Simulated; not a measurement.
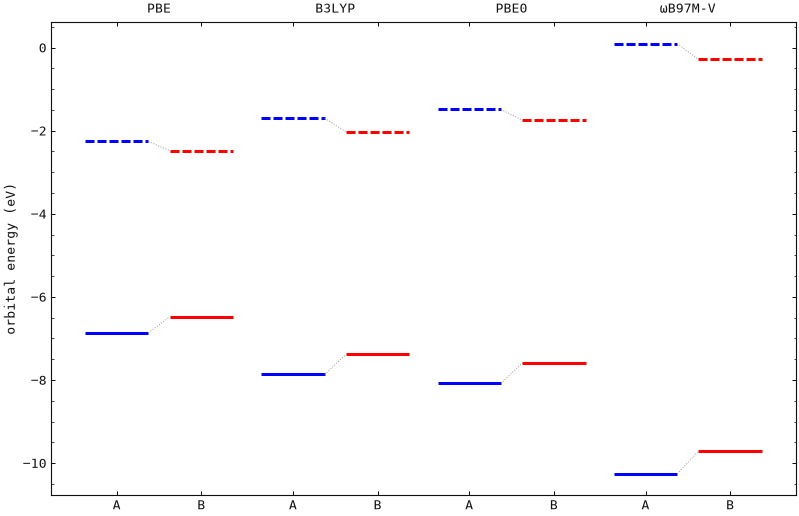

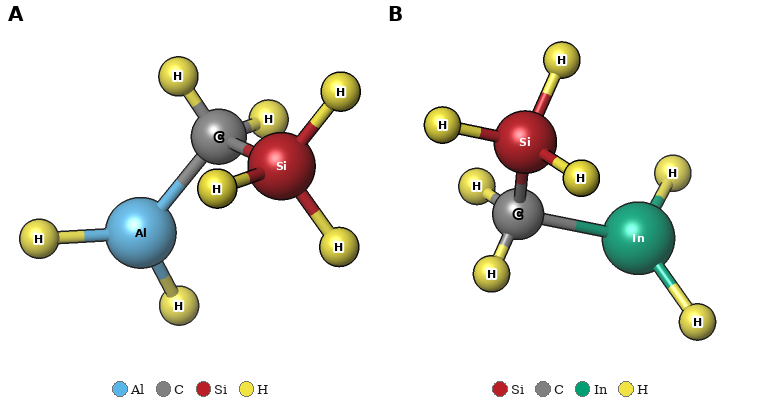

One change: A, CH₇AlSi (SMILES [AlH2][CH2][SiH3]), becomes B, CH₇InSi (SMILES [SiH3][CH2][InH2]). AlH₂ on C is replaced by InH₂. HOMO (solid) and LUMO (dashed) computed in def2-TZVPP at PBE0-D4/def2-TZVP geometries, both minima by their frequencies, gas phase. Empty levels above zero depend strongly on the basis.

What does the change do to HOMO and LUMO?

Answer. PBE: the HOMO rises by 0.38 eV, the LUMO falls by 0.22 eV, and the separation goes from 4.61 to 4.00 eV. B3LYP: the HOMO rises by 0.48 eV, the LUMO falls by 0.32 eV, and the separation goes from 6.17 to 5.36 eV. PBE0: the HOMO rises by 0.49 eV, the LUMO falls by 0.26 eV, and the separation goes from 6.59 to 5.85 eV. ωB97M-V: the HOMO rises by 0.54 eV, the LUMO falls by 0.38 eV, and the separation goes from 10.36 to 9.43 eV.

Do the functionals agree on the effect?

Answer. They agree on the direction for both levels; the HOMO shift lies between 0.38 and 0.54 eV and the LUMO shift between −0.38 and −0.22 eV, while the separations themselves differ by up to 5.8 eV between functionals.

Note: core potentials past krypton; spin-orbit coupling is left out, and with In it can shift these values.
